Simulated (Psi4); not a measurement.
# Single-point calculation, with input and output: WH$_{2}$O$_{4}$ (part 1 of 2)

System: WH$_{2}$O$_{4}$, SMILES [O]=[W](=[O])([OH])[OH].
Method: OMP2/def2-SVP, RHF, core potentials def2 (Psi4 1.11).

The geometry comes from this level: PBE0-D4/def2-TZVP.

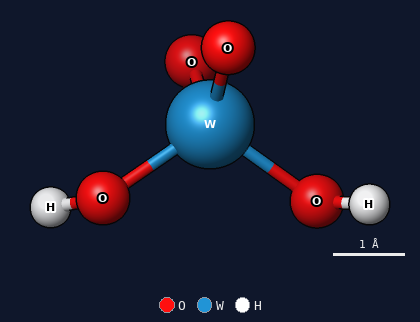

Figure 1. The input geometry (ball-and-stick view, seen on its broad side). Sticks mark near contacts. Bond lengths as drawn: H–O 0.96 Å and O–W 1.70 to 1.88 Å.

### Summary

```json
{"quantity": "outcome", "value": "converged"}
{"quantity": "total energy", "value": "−368.074098 hartree"}
{"quantity": "SCF energy", "value": "−366.879253 hartree"}
{"quantity": "MP2 energy", "value": "−368.027207 hartree"}
{"quantity": "correlation energy", "value": "−1.194845 hartree"}
{"quantity": "basis functions", "value": "98"}
{"quantity": "HOMO of the SCF reference", "value": "−13.07 eV"}
{"quantity": "LUMO of the SCF reference", "value": "1.92 eV"}
{"quantity": "hardware", "value": "1 thread of AMD EPYC (Zen 5), 32 GiB of memory available, shared host"}
{"quantity": "wall time", "value": "28 s"}
{"quantity": "peak memory", "value": "0.38 GiB"}
```

### Input file (calc.py)
```python
import psi4

psi4.set_memory('2200 MB')
psi4.set_num_threads(1)
psi4.set_output_file('h2o4w.out', False)

m = psi4.geometry("""
0 1
O     -2.65599117     2.49526996     0.19173161
W     -0.14070901     0.49697907     0.42212702
O      1.58464874     1.29017272     3.02344842
O     -1.28310514    -2.84934795     0.78897955
O      1.85365125     0.83352040    -2.50137378
H     -3.00266143    -3.38886476     0.58562613
H      3.64414786     1.12225165    -2.51055785
units bohr
symmetry c1
""")

psi4.set_options(dict(puream=True, e_convergence=1e-09, d_convergence=1e-08, scf_type='pk', num_frozen_docc=4))

e = psi4.energy("omp2/def2-SVP")
print(f'omp2/def2-SVP energy: {e:.10f} Eh')
```

Launch command:
```bash
python calc.py
```

### The program's output
```
Psi4 1.11 release

   => Loading Basis Set <=

    Name: DEF2-SVP
    Role: ORBITAL
    Keyword: BASIS

    !!!  WARNING: ECP capability is in beta. Please check occupations closely.  !!!

         ---------------------------------------------------------
                                   SCF
                              RHF Reference
                        1 Threads,   2098 MiB Core
         ---------------------------------------------------------

  ==> Geometry <==

    Molecular point group: c1
    Full point group: C1

    Geometry (in Bohr), charge = 0, multiplicity = 1:

       Center              X                  Y                   Z               Mass
    ------------   -----------------  -----------------  -----------------  -----------------
         O           -2.522973598910     2.025407895622    -0.207344586144    15.994914619570
         W           -0.007691438910     0.027117005622     0.023050823856   183.950930920000
         O            1.717666311090     0.820310655622     2.624372223856    15.994914619570
         O           -1.150087568910    -3.319210014378     0.389903353856    15.994914619570
         O            1.986668821090     0.363658335622    -2.900449976144    15.994914619570
         H           -2.869643858910    -3.858726824378     0.186549933856     1.007825032230
         H            3.777165431090     0.652389585622    -2.909634046144     1.007825032230

  Running in c1 symmetry.

  Rotational constants: A =      0.12680  B =      0.11344  C =      0.10747 [cm^-1]
  Rotational constants: A =   3801.44153  B =   3400.96148  C =   3222.01169 [MHz]
  Nuclear repulsion =  223.985925013187341

  Charge       = 0
  Multiplicity = 1
  Electrons    = 48
  Nalpha       = 24
  Nbeta        = 24

  ==> Algorithm <==

  SCF Algorithm Type is PK.
  DIIS enabled.
  MOM disabled.
  Fractional occupation disabled.
  Guess Type is SAD.
  Energy threshold   = 1.00e-09
  Density threshold  = 1.00e-08
  Integral threshold = 1.00e-12

  ==> Primary Basis <==

  Basis Set: DEF2-SVP
    Blend: DEF2-SVP
    Number of shells: 42
    Number of basis functions: 98
    Number of Cartesian functions: 107
    Spherical Harmonics?: true
    Max angular momentum: 3

  Core potential: DEF2-SVP
    Number of shells: 4
    Number of ECP primitives: 10
    Number of ECP core electrons: 60
    Max angular momentum: 3

  ==> Integral Setup <==

  Using in-core PK algorithm.
   Calculation information:
      Number of atoms:                   7
      Number of AO shells:              42
      Number of primitives:             77
      Number of atomic orbitals:       107
      Number of basis functions:        98

      Integral cutoff                 1.00e-12
      Number of threads:                 1

  Performing in-core PK
  Using 23537052 doubles for integral storage.
  We computed 359000 shell quartets total.
  Whereas there are 408156 unique shell quartets.

  ==> DiskJK: Disk-Based J/K Matrices <==

    J tasked:                  Yes
    K tasked:                  Yes
    wK tasked:                  No
    Memory [MiB]:             1573
    Schwarz Cutoff:          1E-12

  Minimum eigenvalue in the overlap matrix is 7.6971406613E-03.
  Reciprocal condition number of the overlap matrix is 1.7547533224E-03.
    Using symmetric orthogonalization.

  ==> Pre-Iterations <==

  SCF Guess: Superposition of Atomic Densities via on-the-fly atomic UHF (no occupation information).

   -------------------------
    Irrep   Nso     Nmo
   -------------------------
     A         98      98
   -------------------------
    Total      98      98
   -------------------------

  ==> Iterations <==

                        Total Energy        Delta E     RMS |[F,P]|

   @RHF iter SAD:  -364.65699893463085   -3.64657e+02   0.00000e+00
   @RHF iter   1:  -366.25019953672597   -1.59320e+00   1.22857e-02 ADIIS/DIIS
   @RHF iter   2:  -365.75556097434293    4.94639e-01   1.75890e-02 ADIIS/DIIS
   @RHF iter   3:  -366.86374961175807   -1.10819e+00   1.77285e-03 ADIIS/DIIS
   @RHF iter   4:  -366.87594639751256   -1.21968e-02   6.50806e-04 ADIIS/DIIS
   @RHF iter   5:  -366.87853991333509   -2.59352e-03   2.07022e-04 ADIIS/DIIS
   @RHF iter   6:  -366.87905387112659   -5.13958e-04   8.73466e-05 DIIS
   @RHF iter   7:  -366.87921815900592   -1.64288e-04   3.82055e-05 DIIS
   @RHF iter   8:  -366.87924497984193   -2.68208e-05   2.44315e-05 DIIS
   @RHF iter   9:  -366.87925182156158   -6.84172e-06   8.21226e-06 DIIS
   @RHF iter  10:  -366.87925322839726   -1.40684e-06   2.53981e-06 DIIS
   @RHF iter  11:  -366.87925338663126   -1.58234e-07   1.05257e-06 DIIS
   @RHF iter  12:  -366.87925341307698   -2.64457e-08   4.63497e-07 DIIS
   @RHF iter  13:  -366.87925341754851   -4.47153e-09   2.47686e-07 DIIS
   @RHF iter  14:  -366.87925341828424   -7.35724e-10   1.04137e-07 DIIS
   @RHF iter  15:  -366.87925341844135   -1.57115e-10   4.42525e-08 DIIS
   @RHF iter  16:  -366.87925341846409   -2.27374e-11   1.89028e-08 DIIS
   @RHF iter  17:  -366.87925341847119   -7.10543e-12   7.25165e-09 DIIS
  Energy and wave function converged.

  ==> Post-Iterations <==

    Orbital Energies [Eh]
    ---------------------

    Doubly Occupied:

       1A    -20.608176     2A    -20.608139     3A    -20.579582
       4A    -20.579545     5A     -3.609368     6A     -2.108690
       7A     -2.097914     8A     -2.086773     9A     -1.351550
      10A     -1.338685    11A     -1.243612    12A     -1.224081
      13A     -0.750637    14A     -0.750347    15A     -0.627418
      16A     -0.625988    17A     -0.619184    18A     -0.598227
      19A     -0.564486    20A     -0.548370    21A     -0.526450
      22A     -0.512951    23A     -0.496673    24A     -0.480332

    Virtual:

      25A      0.070545    26A      0.080871    27A      0.086876
      28A      0.111916    29A      0.124686    30A      0.139680
      31A      0.146396    32A      0.171529    33A      0.175946
      34A      0.231570    35A      0.260336    36A      0.348270
      37A      0.409156    38A      0.415395    39A      0.423317
      40A      0.430967    41A      0.437105    42A      0.803025
      43A      0.838751    44A      0.940013    45A      0.949475
      46A      0.969974    47A      1.142907    48A      1.149587
      49A      1.159560    50A      1.204986    51A      1.205463
      52A      1.214591    53A      1.230677    54A      1.251521
      55A      1.320029    56A      1.338158    57A      1.385251
      58A      1.395667    59A      1.406743    60A      1.452639
      61A      1.458186    62A      1.492244    63A      1.515997
      64A      1.521774    65A      1.540814    66A      1.582434
      67A      1.677083    68A      1.691566    69A      1.704517
      70A      1.765547    71A      1.809749    72A      1.865522
      73A      2.002167    74A      2.089052    75A      2.529239
      76A      2.530645    77A      2.956322    78A      2.975133
      79A      2.978224    80A      3.003861    81A      3.009558
      82A      3.060943    83A      3.111071    84A      3.158104
      85A      3.169708    86A      3.261839    87A      3.264023
      88A      3.288330    89A      3.314215    90A      3.334424
      91A      3.453275    92A      3.481704    93A      3.542047
      94A      3.817656    95A      4.058057    96A      4.066091
      97A     68.321836    98A    575.961706

    Final Occupation by Irrep:
              A
    DOCC [    24 ]
    NA   [    24 ]
    NB   [    24 ]

  @RHF Final Energy:  -366.87925341847119

   => Energetics <=

    Nuclear Repulsion Energy =            223.9859250131873409
    One-Electron Energy =                -972.6559999677172073
    Two-Electron Energy =                 381.7908215360586155
    Total Energy =                       -366.8792534184711940

Computation Completed

Properties will be evaluated at   0.000000,   0.000000,   0.000000 [a0]

Properties computed using the SCF density matrix

 Multipole Moments:

 ------------------------------------------------------------------------------------
     Multipole            Electronic (a.u.)      Nuclear  (a.u.)        Total (a.u.)
 ------------------------------------------------------------------------------------

 L = 1.  Multiply by 2.5417464519 to convert [e a0] to [Debye]
 Dipole X            :         -0.7697537            1.0500331            0.2802794
 Dipole Y            :          2.7145568           -3.7053642           -0.9908074
 Dipole Z            :          2.3072557           -3.1485245           -0.8412687
 Magnitude           :                                                    1.3296575

 ------------------------------------------------------------------------------------

	total time  =          1 seconds =       0.02 minutes
  Constructing Basis Sets for DFOCC...

   => Loading Basis Set <=

    Name: (DEF2-SVP AUX)
    Role: JKFIT
    Keyword: DF_BASIS_SCF

   => Loading Basis Set <=

    Name: (DEF2-SVP AUX)
    Role: RIFIT
    Keyword: DF_BASIS_CC
```
